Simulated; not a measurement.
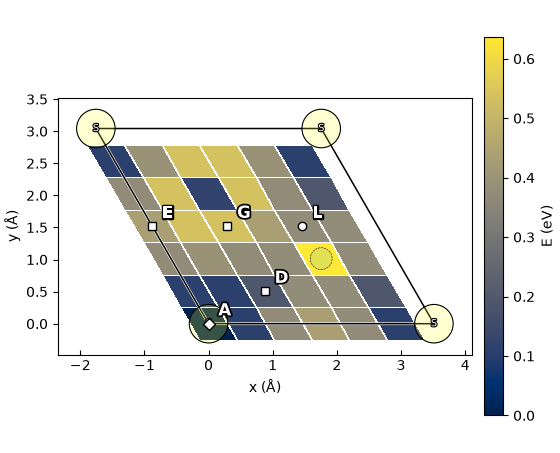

H on a two-dimensional sheet of HfS₂ of the 1H type (3 atoms of substrate and one adsorbate in a 1 × 1 cell). H is moved over the surface cell; relaxed at each place: the height of the adsorbate's atoms; substrate rigid; the origin of the map has the adsorbate above S2. Places are given modulo a cell vector. The map is drawn in real space over the plane of the surface. The grid has 6 × 6 points; 10 points were computed and 26 follow by symmetry. Energies are in eV, from the lowest grid point. At some places the adsorbate sinks to or below the level of the top layer. The magnetic moment jumps between some neighbouring points. With one adsorbate in each 1 × 1 cell, its nearest image is 3.5 Å away, so neighbouring adsorbates interact. Level of theory: DFT PBE+D3(BJ), scalar-relativistic, plane waves, PAW. Settings: cutoff 420 eV, k-mesh 9×9×1, gaussian smearing 0.05 eV, spin-polarised.

Drawn: one coloured cell a grid point, labelled circles for the atoms of the top layer and small ones for the second layer, the outline of one cell of the plane, lettered points.

Question: Is L the lowest point of the computed grid?

Answer: No. L lies 0.377 eV above the lowest grid point, which is at the top site over a surface S atom, (0/6, 0/6) of the cell vectors.

Question: Rank the lettered points by energy, lowest first.

Answer: A (0.000 eV), D (0.190 eV), L (0.377 eV), E (0.434 eV), G (0.536 eV).

PAW datasets: the set soft_1.

Run time: the run behind this (4 atoms in its input) took 14 min (wall time) on one thread of Intel Xeon 6975P-C (Granite Rapids). Command: `dft run input.yaml --threads 1 --pin off --max-ram 3072MiB --backend cpu --events-out ev --progress --plain --runs-dir out`. The host was shared, so the time is rough. The program was a development build.
